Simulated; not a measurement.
# CaPdS2: a trial structure relaxed

The task: take a trial cell of CaPdS2 to zero force and stress.

Method: DFT PBE, scalar-relativistic, plane waves, PAW.

## (1) Starting point

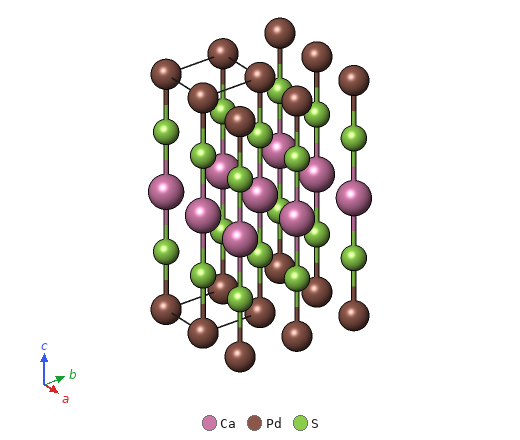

Start, viewed slightly off an axis; calcium pink, palladium brown, sulfur green. 2×2×1 cells are drawn. Atoms on the faces are drawn again on the opposite ones.

Coordinates:

```
CELL_PARAMETERS angstrom
3.52657 0.00000 0.00000
-1.76329 3.05410 0.00000
0.00000 0.00000 9.11373
ATOMIC_POSITIONS crystal
Ca 0.00000 0.00000 0.50000
Pd 0.00000 0.00000 0.00000
S 0.00000 0.00000 0.24525
S 0.00000 0.00000 0.75475
```

A structure generator made this guess: random cell by space group and Wyckoff sites (P6/mmm, No. 191). The dimensions are guesses.

## (2) Probe: one point on a coarse mesh

Input file input.yaml:

```yaml
crystal:
  lattice:
    - [3.52657439, 0.0, 0.0]
    - [-1.76328719, 3.05410301, 0.0]
    - [0.0, 0.0, 9.11373349]
  atoms:
    - { symbol: Ca, position: [0.0, 0.0, 0.5] }
    - { symbol: Pd, position: [0.0, 0.0, 0.0] }
    - { symbol: S, position: [0.0, 0.0, 0.24524911] }
    - { symbol: S, position: [0.0, 0.0, 0.75475089] }
basis:
  ecutwfc: 420
kpoints:
  mp_grid: { grid: [6, 6, 2] }
hamiltonian:
  xc: pbe
scf:
  occupations: { method: gaussian, width: 0.1 }
  lower_state_search: "off"
output:
  forces: true
  stress: true
  eigenvalues: true
```

Command:

```console
$ dft run input.yaml --threads 1 --pin off --max-ram 2048MiB --backend cpu --events-out ev --progress --plain --runs-dir out
```

Log, shortened:

```text
[...]
SCF converged after 9 iterations
Free energy (F): -10592.925659 eV
[...]
E sigma→0 (E₀):  -10592.915385 eV
Entropy (-TS):   -0.020548 eV (-5.137 meV/atom)
Fermi energy:    6.451438 eV
[...]
--- Forces (eV/Å), atoms counted from 1 ---
  atom   1  Ca     0.00000000    -0.00000000     0.00000000
  atom   2  Pd    -0.00000000    -0.00000000     0.00000000
  atom   3  S      0.00000000     0.00000000    -2.28384523
  atom   4  S      0.00000000     0.00000000     2.28384523
[...]
--- Stress (GPa, compression-positive) ---
        0.868123       0.000000       0.000000
        0.000000       0.868123       0.000000
        0.000000       0.000000      13.964118
  P = ⅓ Tr σ = 5.2335 GPa (52.335 kbar)
--- Band table (eV; the first three rows and the last of 14) ---
  k-point 0: bands = ["-77.4680", "-43.6983", "-42.9432", "-42.9432", "-34.0317", "-15.2653", "-15.0604", "-15.0604", "-6.2388", "-5.4527", "1.0983", "3.7867", "4.0335", "4.0335", "4.1964", "4.8302", "4.8302", "5.4406", "6.6865", "6.6865", "7.0736", "7.0736", "9.9346", "9.9346"]
[...]
```

Run time: 2.3 s. Hardware: 1 thread of Arm Neoverse V2, shared host; peak memory 0.33 GiB.

From the probe: pressure 5.2 GPa, largest force 2.28 eV/Å, gap on this mesh none (metal). A guess like this is first relaxed loosely on the coarse mesh.

## (3) Spin check on a coarse mesh

Edit input.yaml of step 2 so:

```diff
@@ -7,3 +7,3 @@
     - { symbol: Ca, position: [0.0, 0.0, 0.5] }
-    - { symbol: Pd, position: [0.0, 0.0, 0.0] }
+    - { symbol: Pd, position: [0.0, 0.0, 0.0], spin: 1.0 }
     - { symbol: S, position: [0.0, 0.0, 0.24524911] }
@@ -23 +23,4 @@
   eigenvalues: true
+  populations: true
+magnetization:
+  spin_polarized: true
```

Command:

```console
$ dft run input.yaml --threads 1 --pin off --max-ram 2048MiB --backend cpu --events-out ev --progress --plain --runs-dir out
```

Log, shortened:

```text
[...]
SCF converged after 20 iterations
Magnetization: 0.0000 μB (20.0000 up, 20.0000 down)
Absolute magnetization: 0.0000 μB (∫|ρ↑−ρ↓|, with the PAW one-centre terms)
Spin contamination: 0.0000 ħ² per cell (⟨S²⟩ above its minimum at these occupations)
[...]
       -0.000000       0.868192       0.000000
        0.000000       0.000000      13.964070
  P = ⅓ Tr σ = 5.2335 GPa (52.335 kbar)
--- Band table (eV; the first three rows and the last of 28) ---
[... band rows left out ...]
[...]
--- Löwdin populations: 4 sites ---
  site symbol       q [e]    m [muB]
     0     Ca      8.5300    -0.0000
     1     Pd     17.1564     0.0000
     2      S      6.7720     0.0000
     3      S      6.7720     0.0000
  spilling = 0.019242 (of n_electrons = 40.000000)
```

Run time: 9.7 s. Hardware: 1 thread of Arm Neoverse V2, shared host; peak memory 0.37 GiB.

Per atom:

```
atom  Löwdin electrons
 Ca1              8.53
 Pd2             17.16
  S3              6.77
  S4              6.77
```

The Löwdin counts miss 0.77 of the 40 electrons, which the atomic orbitals do not span, so they are no charges.

The same cell is solved with trial moments on Pd. The largest site moment that stays is 0.00 μB and the cell's total 0.00 μB. The workflow keeps spin only above 0.25 μB on a site, so the next run goes without spin.

(Part 1 of 3 ends here.)
